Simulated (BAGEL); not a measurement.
# CH8BNSi (SMILES BN(C)[SiH3]): HF/STO-3G (density fitting with cc-pvqz-jkfit)

Aim: the energy change on altering one bond length of CH8BNSi at HF/STO-3G (density fitting with cc-pvqz-jkfit), from 2 runs. 

Program for the calculation: BAGEL 1.2.2.

2 further runs of the same task are left out: 2 set aside as unsound or not needed.

**1. The molecule**

CH8BNSi has 12 atoms, charge 0, and is taken as a singlet. SMILES: `BN(C)[SiH3]`. The shape is that of a PBE0-D4/def2-TZVP optimisation.

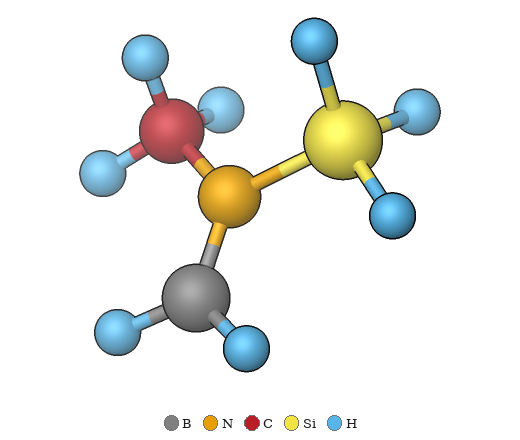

The structure, seen from a chosen angle (boron grey, nitrogen amber, carbon red, silicon yellow, hydrogen blue).

**2. A single-point energy at HF/STO-3G (density fitting with cc-pvqz-jkfit)**

calc.json reads:

```json
{ "bagel": [

{
  "title": "molecule",
  "basis": "sto-3g",
  "df_basis": "cc-pvqz-jkfit",
  "angstrom": true,
  "geometry": [
    { "atom": "B", "xyz": [       0.889800,       0.833600,       1.104200 ] },
    { "atom": "N", "xyz": [       0.070800,       0.136300,       0.215000 ] },
    { "atom": "C", "xyz": [      -1.362600,      -0.009500,       0.440600 ] },
    { "atom": "Si", "xyz": [       0.692900,      -0.617800,      -1.237300 ] },
    { "atom": "H", "xyz": [       2.061000,       0.924100,       0.872700 ] },
    { "atom": "H", "xyz": [       0.404800,       1.328800,       2.083400 ] },
    { "atom": "H", "xyz": [      -1.643400,       0.494400,       1.365400 ] },
    { "atom": "H", "xyz": [      -1.938000,       0.428000,      -0.381600 ] },
    { "atom": "H", "xyz": [      -1.644100,      -1.064500,       0.520900 ] },
    { "atom": "H", "xyz": [       0.397600,      -2.076100,      -1.200500 ] },
    { "atom": "H", "xyz": [       2.150200,      -0.383200,      -1.324900 ] },
    { "atom": "H", "xyz": [      -0.002200,      -0.049200,      -2.424100 ] }
  ]
},

{
  "title": "hf"
},

{
  "title": "print",
  "file": "orbitals.molden",
  "orbitals": true
}

]}
```

Command:

```console
$ BAGEL_NUM_THREADS=1 BAGEL calc.json > calc.out
```

What it wrote:

```text
* using 1 threads per process

  ===============================================================
  ===============================================================

  *** Geometry ***

  { "atom" : "B", "xyz" : [      1.681478,      1.575276,      2.086636 ] },
  { "atom" : "N", "xyz" : [      0.133793,      0.257570,      0.406291 ] },
  { "atom" : "C", "xyz" : [     -2.574941,     -0.017952,      0.832613 ] },
  { "atom" : "Si", "xyz" : [      1.309391,     -1.167473,     -2.338158 ] },
  { "atom" : "H", "xyz" : [      3.894726,      1.746296,      1.649164 ] },
  { "atom" : "H", "xyz" : [      0.764961,      2.511068,      3.937055 ] },
  { "atom" : "H", "xyz" : [     -3.105576,      0.934281,      2.580232 ] },
  { "atom" : "H", "xyz" : [     -3.662289,      0.808803,     -0.721119 ] },
  { "atom" : "H", "xyz" : [     -3.106899,     -2.011613,      0.984358 ] },
  { "atom" : "H", "xyz" : [      0.751355,     -3.923260,     -2.268616 ] },
  { "atom" : "H", "xyz" : [      4.063289,     -0.724143,     -2.503698 ] },
  { "atom" : "H", "xyz" : [     -0.004157,     -0.092975,     -4.580885 ] },

  Number of auxiliary basis functions:      874

  Since a DF basis is specified, we compute 2- and 3-index integrals:
    o Being stored without compression. Storage requirement is 0.007 GB

  Number of basis functions:       32
  Number of electrons      :       40

    * METHOD: MOLECULE                             1.01

  *** RHF ***

  === Nuclear Repulsion ===
   161.2137846721

      * DIIS with orbital gradients will be used.

  === RHF iteration (sto-3g) ===
      0       -405.79628316          0.00944966           0.05
      1       -405.83409175          0.00252886           0.05
      2       -405.83652253          0.00087864           0.05
      3       -405.83680126          0.00015668           0.05
      4       -405.83681056          0.00003962           0.05
      5       -405.83681155          0.00001134           0.05
      6       -405.83681164          0.00000193           0.05
      7       -405.83681164          0.00000051           0.05
      8       -405.83681164          0.00000008           0.05
      9       -405.83681164          0.00000003           0.05
     10       -405.83681164          0.00000001           0.05
    * SCF iteration converged.

    * Permanent dipole moment:
           (    0.321947,     0.347799,     0.471617) a.u.

    * METHOD: HF                                   0.73

    * METHOD: PRINT                                0.00

  ===============================================================
```

Run time: 2 s. Hardware: 1 thread of Intel Xeon Platinum 8259CL at 2.50GHz (Skylake/Cascade Lake), shared host; peak memory 0.088 GiB.

**3. The distorted shape**

job.json reads:

```json
{ "bagel" : [

{
  "title" : "molecule",
  "basis" : "sto-3g",
  "df_basis" : "cc-pvqz-jkfit",
  "angstrom" : true,
  "geometry" : [
    { "atom" : "B", "xyz" : [       1.177477,       0.614867,       1.515267 ] },
    { "atom" : "N", "xyz" : [       0.358477,      -0.082433,       0.626067 ] },
    { "atom" : "C", "xyz" : [      -1.074923,      -0.228233,       0.851667 ] },
    { "atom" : "Si", "xyz" : [       0.980577,      -0.836533,      -0.826233 ] },
    { "atom" : "H", "xyz" : [       2.348677,       0.705367,       1.283767 ] },
    { "atom" : "H", "xyz" : [       0.692477,       1.110067,       2.494467 ] },
    { "atom" : "H", "xyz" : [      -1.355723,       0.275667,       1.776467 ] },
    { "atom" : "H", "xyz" : [      -1.938000,       0.428000,      -0.381600 ] },
    { "atom" : "H", "xyz" : [      -1.356423,      -1.283233,       0.931967 ] },
    { "atom" : "H", "xyz" : [       0.685277,      -2.294833,      -0.789433 ] },
    { "atom" : "H", "xyz" : [       2.437877,      -0.601933,      -0.913833 ] },
    { "atom" : "H", "xyz" : [       0.285477,      -0.267933,      -2.013033 ] }
  ]
},

{ "title" : "hf" },

{ "title" : "print", "file" : "orbitals.molden", "orbitals" : true }

]}
```

Command:

```console
$ BAGEL_NUM_THREADS=1 BAGEL job.json > job.out
```

What it wrote:

```text
* using 1 threads per process

  ===============================================================
  ===============================================================

  *** Geometry ***

  { "atom" : "B", "xyz" : [      2.225109,      1.161930,      2.863440 ] },
  { "atom" : "N", "xyz" : [      0.677423,     -0.155776,      1.183095 ] },
  { "atom" : "C", "xyz" : [     -2.031310,     -0.431298,      1.609417 ] },
  { "atom" : "Si", "xyz" : [      1.853022,     -1.580818,     -1.561354 ] },
  { "atom" : "H", "xyz" : [      4.438356,      1.332950,      2.425968 ] },
  { "atom" : "H", "xyz" : [      1.308592,      2.097723,      4.713859 ] },
  { "atom" : "H", "xyz" : [     -2.561945,      0.520935,      3.357036 ] },
  { "atom" : "H", "xyz" : [     -3.662289,      0.808803,     -0.721119 ] },
  { "atom" : "H", "xyz" : [     -2.563268,     -2.424959,      1.761162 ] },
  { "atom" : "H", "xyz" : [      1.294986,     -4.336606,     -1.491812 ] },
  { "atom" : "H", "xyz" : [      4.606920,     -1.137489,     -1.726894 ] },
  { "atom" : "H", "xyz" : [      0.539473,     -0.506320,     -3.804081 ] },

  Number of auxiliary basis functions:      874

  Since a DF basis is specified, we compute 2- and 3-index integrals:
    o Being stored without compression. Storage requirement is 0.007 GB

  Number of basis functions:       32
  Number of electrons      :       40

    * METHOD: MOLECULE                             1.03

  *** RHF ***

  === Nuclear Repulsion ===
   159.4790253778

      * DIIS with orbital gradients will be used.

  === RHF iteration (sto-3g) ===
      0       -405.66637009          0.01083105           0.06
      1       -405.71363000          0.00325561           0.05
      2       -405.71716755          0.00089431           0.05
      3       -405.71753267          0.00011693           0.05
      4       -405.71753972          0.00004020           0.06
      5       -405.71754065          0.00001422           0.05
      6       -405.71754075          0.00000301           0.05
      7       -405.71754075          0.00000086           0.06
      8       -405.71754075          0.00000014           0.06
      9       -405.71754075          0.00000004           0.06
     10       -405.71754075          0.00000001           0.08
     11       -405.71754075          0.00000000           0.05
    * SCF iteration converged.

    * Permanent dipole moment:
           (    0.166405,     0.402391,     0.368754) a.u.

    * METHOD: HF                                   0.84

    * METHOD: PRINT                                0.00

  ===============================================================
```

It took 2.1 s on 1 thread of Intel Xeon Platinum 8259CL at 2.50GHz (Skylake/Cascade Lake), shared host; peak memory 0.087 GiB.

**4. Summary of results**

Level: HF/STO-3G (density fitting with cc-pvqz-jkfit).

| quantity | value |
| --- | --- |
| first shape: total energy | -405.83681 Eh |
| first shape: dipole moment | 1.70 D |
| first shape: HOMO energy | -8.76 eV |
| first shape: LUMO energy | 9.10 eV |
| first shape: HOMO–LUMO gap | 17.86 eV |
| distorted shape: total energy | -405.71754 Eh |
| distorted shape: dipole moment | 1.45 D |
| distorted shape: HOMO energy | -8.24 eV |
| distorted shape: LUMO energy | 8.13 eV |
| distorted shape: HOMO–LUMO gap | 16.37 eV |
| energy change with the C3–H8 bond stretched from 1.095 to 1.642 Å | 3.246 eV |

**Reading.** With the C3–H8 bond stretched from 1.095 to 1.642 Å the energy rises by 3.25 eV (313 kJ/mol). The first shape isn't relaxed at this level, so the change isn't measured from a minimum. The minimal basis adds a large error of its own.
